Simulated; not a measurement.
Geometry relaxation, with input and output: GaH$_{3}$O$_{2}$

- system: GaH$_{3}$O$_{2}$
- method: RKS PBE-D4/def2-SVP

The input holds or restrains some coordinates. It belongs to a series of runs on one base structure; here: pulled along the bonds that form and break, towards end A. Figures and captions count atoms from 1; the log counts them from 0 in places.

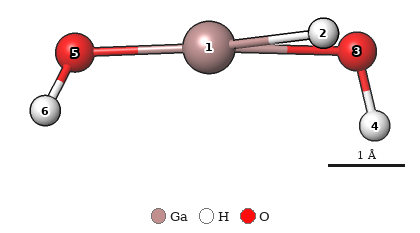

Fig. 1: The structure as given in the input (ball-and-stick view, seen at a tilt; atoms are numbered from 1 in the order of the input). Sticks mark near contacts.

## Summary

- outcome: converged under the restraints of the input
- total energy: −56499.2880 eV
- mean-field energy: −56499.2082 eV
- largest force (length of the vector) at the end, held atoms and coordinates included: 1.781 eV/Å
- hardware: 1 thread of Intel Xeon (Granite Rapids), 32 GiB of memory available, shared host
- wall time: 11 s
- peak memory: 0.16 GiB

## The input
```yaml
crystal:
  periodic: [false, false, false]
  atoms:
    - { symbol: Ga, position_ang: [0.0, 0.0, 0.0] }
    - { symbol: H, position_ang: [1.0752, 0.0, 1.406] }
    - { symbol: O, position_ang: [1.9596, 0.0, 0.3462] }
    - { symbol: H, position_ang: [2.2595, -0.9519, 0.1913] }
    - { symbol: O, position_ang: [-1.5501, 0.0, -0.895] }
    - { symbol: H, position_ang: [-2.0598, -0.8467, -0.6865] }
basis:
  gaussian: { orbitals: def2-SVP }
hamiltonian:
  xc: pbe
  dispersion: d4
relax:
  f_tol: 0.15
  max_steps: 25
  restrain:
    - { distance: [1, 2], at: 2.21, k: 30.0 }
    - { distance: [0, 1], at: 1.57, k: 30.0 }
    - { distance: [0, 2], at: 1.79, k: 30.0 }
output:
  orbitals: {}
```

Launched with:
```bash
dft run input.yaml --threads 1 --pin off --max-ram 2048MiB --backend cpu --events-out ev --progress --plain --runs-dir out
```

## What the program printed
```
The last accepted step is kept in [file] (removed where the run ends without a failure and the disk answers)
Engine: dft, x86_64-unknown-linux-gnu
Functional definition: PBE
  parameter kappa = 0.804
  parameter beta = 0.06672455060314922
  exchange = pbe_x(kappa = kappa, mu = beta*pi^2/3)
  correlation = pbe_c(beta = beta)
815 factors; their error is unknown
mean field evaluation 1: about -56484.3150 eV, gradient 8.5e1 eV
mean field evaluation 2: about -56366.9149 eV, gradient 2.2e2 eV
mean field evaluation 4: about -56495.6670 eV, gradient 2.2e1 eV
mean field evaluation 8: about -56497.0625 eV, gradient 3.3e-1 eV
mean field evaluation 16: about -56497.0329 eV, gradient 2.1e-5 eV
mean field -56497.03293940 eV, -2076.2276654585 hartree, gradient 2.1e-5 eV, S^2 0.000000; 0 other end points of the search recorded, 0 dependent functions left out
the calculation of the forces begins
reference -56497.03297520 eV, -2076.2276667742 hartree; 25, 25 occupied and 50, 50 virtual orbitals, 815 factors
relax step   1: F+E_penalty+E_count = -56497.10513482 eV  Δ(F+E_penalty+E_count) = +0.000e0 eV  max|allowed force component| = 1.805e0 eV/Å  E_restraint = 11.52469090 eV  max|allowed force component, restraints' pulls added| = 2.033e1 eV/Å  Δτ_max = 0.0000 Å  (27 SCF iters, accepted)
  distance H 1 - O 2 = 1.3803 Å
  distance Ga 0 - H 1 = 1.7700 Å
  distance Ga 0 - O 2 = 1.9899 Å
these checks for a lower state are left out or cut short: starts, cluster_reference, orbital_swaps, neighbouring_geometries, increment
815 factors; their error is unknown
mean field -56497.43915688 eV, -2076.2425936757 hartree, gradient 2.3e-5 eV, S^2 0.000000; 0 other end points of the search recorded, 0 dependent functions left out
[... from here on the field's lines of each further geometry are left out, up to the last ...]
relax step   2: F+E_penalty+E_count = -56497.51277266 eV  Δ(F+E_penalty+E_count) = -4.076e-1 eV  max|allowed force component| = 1.536e0 eV/Å  E_restraint = 3.91866766 eV  max|allowed force component, restraints' pulls added| = 1.247e1 eV/Å  Δτ_max = 0.1997 Å  (36 SCF iters, accepted)
relax step   3: F+E_penalty+E_count = -56498.18898528 eV  Δ(F+E_penalty+E_count) = -6.762e-1 eV  max|allowed force component| = 1.520e0 eV/Å  E_restraint = 0.52828474 eV  max|allowed force component, restraints' pulls added| = 4.685e0 eV/Å  Δτ_max = 0.1949 Å  (36 SCF iters, accepted)
relax step   4: F+E_penalty+E_count = -56498.92812507 eV  Δ(F+E_penalty+E_count) = -7.391e-1 eV  max|allowed force component| = 1.244e0 eV/Å  E_restraint = 0.07921416 eV  max|allowed force component, restraints' pulls added| = 1.404e0 eV/Å  Δτ_max = 0.1883 Å  (31 SCF iters, accepted)
relax step   5: F+E_penalty+E_count = -56499.03146194 eV  Δ(F+E_penalty+E_count) = -1.033e-1 eV  max|allowed force component| = 1.517e0 eV/Å  E_restraint = 0.05478284 eV  max|allowed force component, restraints' pulls added| = 9.734e-1 eV/Å  Δτ_max = 0.1184 Å  (29 SCF iters, accepted)
relax step   6: F+E_penalty+E_count = -56499.11008133 eV  Δ(F+E_penalty+E_count) = -7.862e-2 eV  max|allowed force component| = 1.498e0 eV/Å  E_restraint = 0.06487985 eV  max|allowed force component, restraints' pulls added| = 2.089e-1 eV/Å  Δτ_max = 0.1523 Å  (32 SCF iters, accepted)
relax step   7: F+E_penalty+E_count = -56499.15082547 eV  Δ(F+E_penalty+E_count) = -4.074e-2 eV  max|allowed force component| = 1.825e0 eV/Å  E_restraint = 0.06730803 eV  max|allowed force component, restraints' pulls added| = 2.907e-1 eV/Å  Δτ_max = 0.1356 Å  (31 SCF iters, accepted)
relax step   8: F+E_penalty+E_count = -56499.13476725 eV  Δ(F+E_penalty+E_count) = +1.606e-2 eV  max|allowed force component| = 2.297e0 eV/Å  E_restraint = 0.09163713 eV  max|allowed force component, restraints' pulls added| = 1.608e0 eV/Å  Δτ_max = 0.1952 Å  (30 SCF iters, rejected (line search))
relax step   9: F+E_penalty+E_count = -56499.18517043 eV  Δ(F+E_penalty+E_count) = -3.434e-2 eV  max|allowed force component| = 1.615e0 eV/Å  E_restraint = 0.07157477 eV  max|allowed force component, restraints' pulls added| = 2.462e-1 eV/Å  Δτ_max = 0.0862 Å  (29 SCF iters, accepted)
relax step  10: F+E_penalty+E_count = -56499.22305294 eV  Δ(F+E_penalty+E_count) = -3.788e-2 eV  max|allowed force component| = 1.413e0 eV/Å  E_restraint = 0.07270687 eV  max|allowed force component, restraints' pulls added| = 3.794e-1 eV/Å  Δτ_max = 0.1000 Å  (29 SCF iters, accepted)
relax step  11: F+E_penalty+E_count = -56499.24944811 eV  Δ(F+E_penalty+E_count) = -2.640e-2 eV  max|allowed force component| = 1.643e0 eV/Å  E_restraint = 0.07725090 eV  max|allowed force component, restraints' pulls added| = 1.292e0 eV/Å  Δτ_max = 0.1427 Å  (32 SCF iters, accepted)
the calculation of the forces begins
reference -56499.20824389 eV, -2076.3076064241 hartree; 25, 25 occupied and 50, 50 virtual orbitals, 815 factors
relax step  12: F+E_penalty+E_count = -56499.28793242 eV  Δ(F+E_penalty+E_count) = -3.848e-2 eV  max|allowed force component| = 1.587e0 eV/Å  E_restraint = 0.06703102 eV  max|allowed force component, restraints' pulls added| = 1.023e-1 eV/Å  Δτ_max = 0.1334 Å  (29 SCF iters, accepted)
  distance H 1 - O 2 = 2.2735 Å
  distance Ga 0 - H 1 = 1.5501 Å
  distance Ga 0 - O 2 = 1.7832 Å
815 factors; their error is unknown
mean field evaluation 96: about -56499.0562 eV, gradient 8.7e0 eV
```

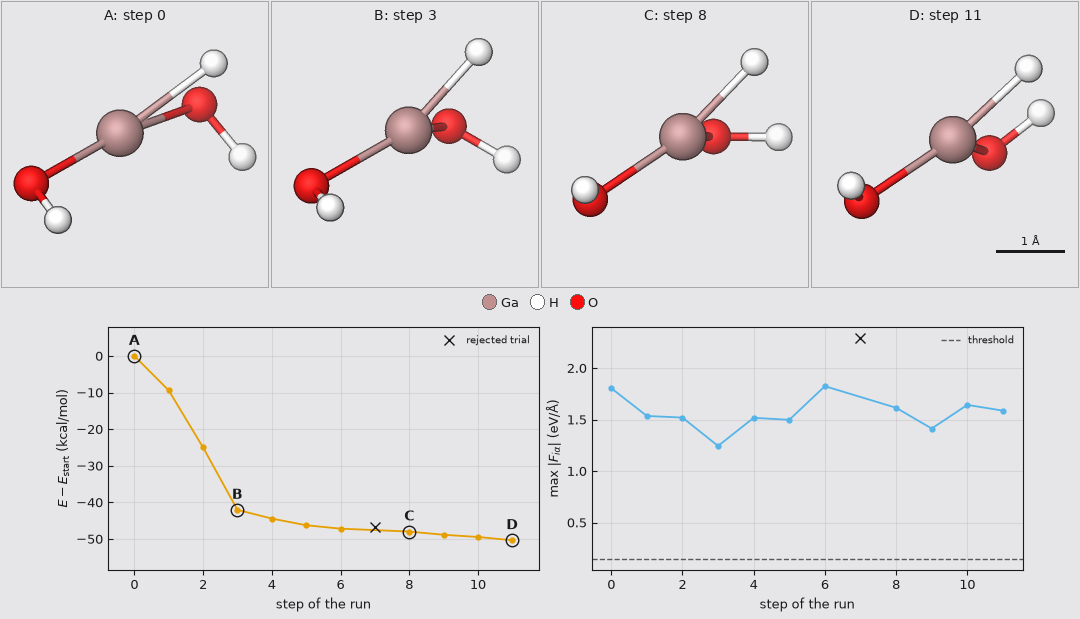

Fig. 2: Frames of the restrained relaxation (ball-and-stick view, seen at a tilt) above the curves, on which the letters mark them (the first geometry is step 0 here and step 1 in the log).

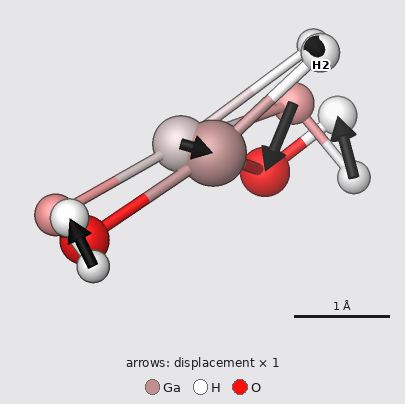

Fig. 3: Start (faint) and end (solid) with the displacements as black arrows, at true length (ball-and-stick view, seen at a tilt). The two geometries are laid on each other by the best rigid fit. After 11 geometry steps the energy has fallen by 50.3 kcal/mol. Largest force component: 1.8 eV/Å at the start, 1.6 eV/Å at the end. The line search rejected the trial step at point 7 (counted from 0) and went back. O3 moves most after the best rigid fit: 0.79 Å. By element the largest moves are O 0.79 Å, H 0.69 Å, Ga 0.36 Å. Distances before and after: Ga1–H2 1.770 → 1.550 Å, Ga1–O3 1.990 → 1.783 Å, O3–H4 1.010 → 0.973 Å, O5–H6 1.010 → 0.975 Å. Among the angles that change: H2–Ga1–O3 42.6° → 85.7°, O3–Ga1–O5 160.0° → 123.4°, H2–Ga1–O5 157.4° → 150.9°. (Atoms are counted from 1 in the order of the input.)

```
mean field -56499.20820890 eV, -2076.3076051383 hartree, gradient 8.4e-5 eV, S^2 0.000000; 1 other end points of the search recorded, 0 dependent functions left out
the calculation of the forces begins
reference -56499.20824389 eV, -2076.3076064241 hartree; 25, 25 occupied and 50, 50 virtual orbitals, 815 factors
Total energy: -56499.28796741 eV, -2076.3105362094 hartree
Atom 0 at     0.131152    -0.287890     0.159756 Å, force     0.462539     0.012585     0.527046 eV/Å
Atom 1 at     0.698648    -0.230818     1.601101 Å, force    -1.134544     0.066792     1.074295 eV/Å
Atom 2 at     1.834435    -0.345179    -0.364985 Å, force     0.801580    -0.102512    -1.587050 eV/Å
Atom 3 at     2.366401    -0.350239     0.449970 Å, force    -0.102307     0.018918     0.009513 eV/Å
Atom 4 at    -1.243100    -0.307908    -0.971414 Å, force    -0.054654     0.001105    -0.026835 eV/Å
Atom 5 at    -2.103136    -0.276567    -0.512428 Å, force     0.027386     0.003112     0.003031 eV/Å
Dipole moment:    -0.373771     0.018192     0.471511 e Å
```

## Trajectory as extended XYZ (Å, eV, eV/Å), 12 frames, from step=1 to step=12
```
6
Properties=species:S:1:pos:R:3:forces:R:3 step=1 energy=-56497.10513
Ga    0.0000    0.0000    0.0000   -0.8353   0.2397   1.8053
H     1.0752    0.0000    1.4060    0.3422  -0.1586  -0.7533
O     1.9596    0.0000    0.3462    1.0938  -0.7538  -0.1794
H     2.2595   -0.9519    0.1913    0.0136   0.7142   0.3188
O    -1.5501    0.0000   -0.8950   -1.2279  -1.1457  -0.9274
H    -2.0598   -0.8467   -0.6865    0.6136   1.1042  -0.2640
6
Properties=species:S:1:pos:R:3:forces:R:3 step=2 energy=-56497.51277
Ga    0.0565    0.0048    0.0694    0.2792  -0.1810   1.5357
H     0.9058    0.0026    1.5118   -1.3216   0.1294   0.1684
O     2.0149    0.0044    0.1715    0.2633  -0.8932  -1.3316
H     2.2753   -0.9641    0.1860   -0.0659   0.8253  -0.1935
O    -1.5186   -0.0129   -0.8901    0.3029  -0.6274  -0.1323
H    -2.0496   -0.8334   -0.6866    0.5421   0.7469  -0.0466
6
Properties=species:S:1:pos:R:3:forces:R:3 step=3 energy=-56498.18899
Ga    0.1375   -0.0099    0.1212    0.1177  -0.4151   0.6220
H     0.7456    0.0107    1.6224   -1.4935   0.0987   0.4289
O     2.0381   -0.0098    0.0063   -0.4110  -0.1134  -1.5198
H     2.2722   -0.9504    0.1729    0.0342   0.1715  -0.1056
O    -1.4745   -0.0200   -0.8774    1.1518  -0.3753   0.4902
H    -2.0345   -0.8192   -0.6834    0.6008   0.6337   0.0843
6
Properties=species:S:1:pos:R:3:forces:R:3 step=4 energy=-56498.92812
Ga    0.1544   -0.1346    0.1922   -0.0431   0.4197   0.5115
H     0.5841    0.0308    1.7054   -1.2263  -0.2068   0.5754
O     1.9335   -0.0016   -0.1296    0.6221  -0.9667  -1.2445
H     2.2497   -0.9171    0.1036    0.0497   0.8383  -0.1601
O    -1.2972   -0.0666   -0.9204    1.0676   0.0924   0.1351
H    -1.9401   -0.7095   -0.5892   -0.4702  -0.1768   0.1825
6
Properties=species:S:1:pos:R:3:forces:R:3 step=5 energy=-56499.03146
Ga    0.1345   -0.1336    0.2211    0.2291   0.0454   0.7500
H     0.5681    0.0200    1.7185   -1.2435  -0.0651   0.7236
O     1.8917   -0.0304   -0.1253    0.6240   0.1659  -1.5174
H     2.3228   -0.8764    0.0704    0.2053  -0.1719   0.0353
O    -1.2343   -0.1644   -0.9426    0.9734   0.3105  -0.4148
H    -1.9983   -0.6138   -0.5801   -0.7882  -0.2847   0.4233
6
Properties=species:S:1:pos:R:3:forces:R:3 step=6 energy=-56499.11008
Ga    0.1241   -0.2050    0.2266    0.3110   0.1045   0.5871
H     0.5605   -0.0166    1.6988   -1.1832  -0.1091   0.9701
O     1.8564   -0.0335   -0.1666    1.0093  -0.1879  -1.4982
H     2.3808   -0.8070    0.1180   -0.0543   0.1956   0.0031
O    -1.1941   -0.2617   -0.9779   -0.2089  -0.1348   0.0621
H    -2.0433   -0.4749   -0.5369    0.1262   0.1316  -0.1242
6
Properties=species:S:1:pos:R:3:forces:R:3 step=7 energy=-56499.15082
Ga    0.1203   -0.2404    0.2125    0.3555   0.0495   0.4950
H     0.5981   -0.0683    1.6737   -1.1687  -0.1226   1.0071
O     1.8412   -0.0712   -0.2288    0.6661   0.1283  -1.8248
H     2.4047   -0.7179    0.2174    0.1316  -0.0983   0.2850
O    -1.2098   -0.3108   -0.9820    0.0972   0.0125   0.0399
H    -2.0701   -0.3900   -0.5309   -0.0817   0.0306  -0.0022
6
Properties=species:S:1:pos:R:3:forces:R:3 step=8 energy=-56499.13477 accepted=F
Ga    0.1203   -0.3055    0.1797    0.3981   0.1194   0.4565
H     0.6262   -0.1344    1.6269   -1.1040  -0.1456   1.1043
O     1.8238   -0.1273   -0.3166    2.2969  -1.1613  -0.1970
H     2.4449   -0.5926    0.3616   -1.5412   1.1698  -1.3838
O    -1.2274   -0.3530   -0.9932   -1.2555   0.1345   0.7736
H    -2.1034   -0.2859   -0.4964    1.2058  -0.1168  -0.7536
6
Properties=species:S:1:pos:R:3:forces:R:3 step=9 energy=-56499.18517
Ga    0.1222   -0.2564    0.1959    0.3537   0.0726   0.4767
H     0.6202   -0.0942    1.6518   -1.1482  -0.1370   1.0297
O     1.8379   -0.1035   -0.2698    0.9466  -0.2182  -1.6152
H     2.4074   -0.6683    0.2879   -0.1953   0.2462   0.0518
O    -1.2241   -0.2957   -0.9823    0.1013   0.0029   0.0673
H    -2.0791   -0.3805   -0.5215   -0.0581   0.0335  -0.0102
6
Properties=species:S:1:pos:R:3:forces:R:3 step=10 energy=-56499.22305
Ga    0.1226   -0.2673    0.1824    0.3964   0.0671   0.4610
H     0.6485   -0.1284    1.6315   -1.1385  -0.1117   1.0525
O     1.8337   -0.1552   -0.3110    1.0747  -0.3396  -1.4134
H     2.4032   -0.5962    0.3571   -0.3794   0.3505  -0.1653
O    -1.2339   -0.2920   -0.9827   -0.0137  -0.0034   0.1329
H    -2.0897   -0.3595   -0.5152    0.0606   0.0372  -0.0676
6
Properties=species:S:1:pos:R:3:forces:R:3 step=11 energy=-56499.24945
Ga    0.1250   -0.2799    0.1671    0.4499   0.0634   0.4769
H     0.6867   -0.1794    1.6076   -1.1313  -0.0468   1.0649
O     1.8274   -0.2393   -0.3638    1.6431  -0.5061  -0.4303
H     2.3833   -0.4822    0.4405   -0.9173   0.4725  -1.1356
O    -1.2398   -0.2931   -0.9808   -0.2285  -0.0093   0.1603
H    -2.0982   -0.3247   -0.5086    0.1841   0.0264  -0.1362
6
Properties=species:S:1:pos:R:3:forces:R:3 step=12 energy=-56499.28793
Ga    0.1312   -0.2879    0.1598    0.4625   0.0126   0.5270
H     0.6986   -0.2308    1.6011   -1.1345   0.0668   1.0743
O     1.8344   -0.3452   -0.3650    0.8016  -0.1025  -1.5871
H     2.3664   -0.3502    0.4500   -0.1023   0.0189   0.0095
O    -1.2431   -0.3079   -0.9714   -0.0547   0.0011  -0.0268
H    -2.1031   -0.2766   -0.5124    0.0274   0.0031   0.0030
```

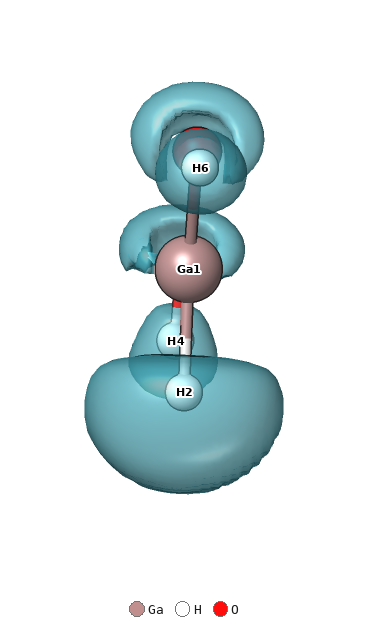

Fig. 4: Isosurface of the ELF at 0.85 (cyan), seen at an oblique angle. Core shells and regions of very low density are left out. Along the contacts the grid gives the following. Ga–O (1.78 Å): the ELF peaks at about 0.85 in the valence shell of O, 0.6 Å from its nucleus, and is about 0.25 at the midpoint.

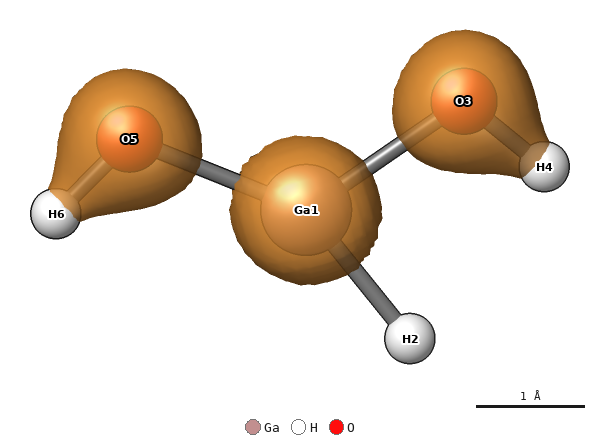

Fig. 5: Isosurface of the total electron density at 1.5 e/Å³ (orange), seen face on. At this value the surface falls into four separate pieces. It is pinched off along the Ga–O (1.78 Å) and Ga–H (1.55 Å) contacts. On the grid the lowest density along these lines, outside the cores, is 0.87 e/Å³ (Ga–O, 1.78 Å), 2.3 e/Å³ (O–H, 0.97 Å) and 0.77 e/Å³ (Ga–H, 1.55 Å).

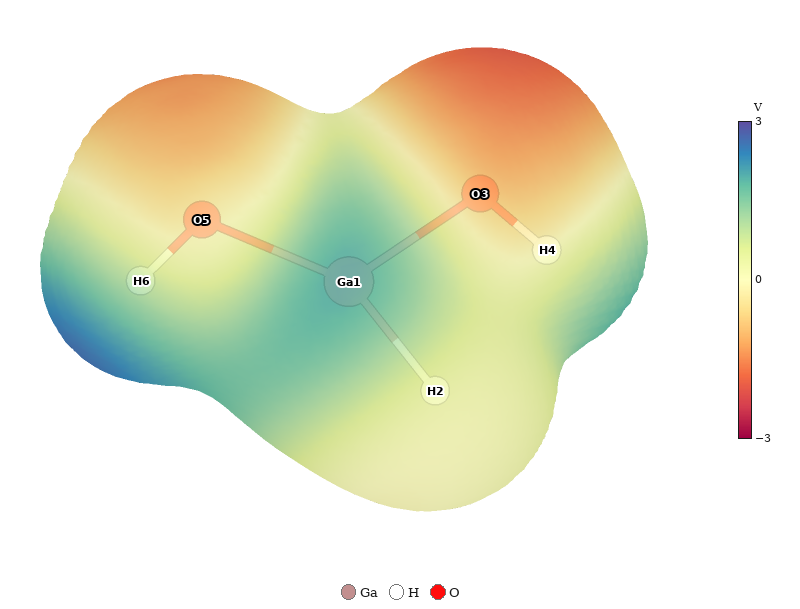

Fig. 6: The molecular electrostatic potential painted on the density surface at 0.002 e/bohr³, seen face on; the colour scale runs from red (negative) to blue (positive). A positive charge is drawn to the negative regions and a negative charge to the positive ones.
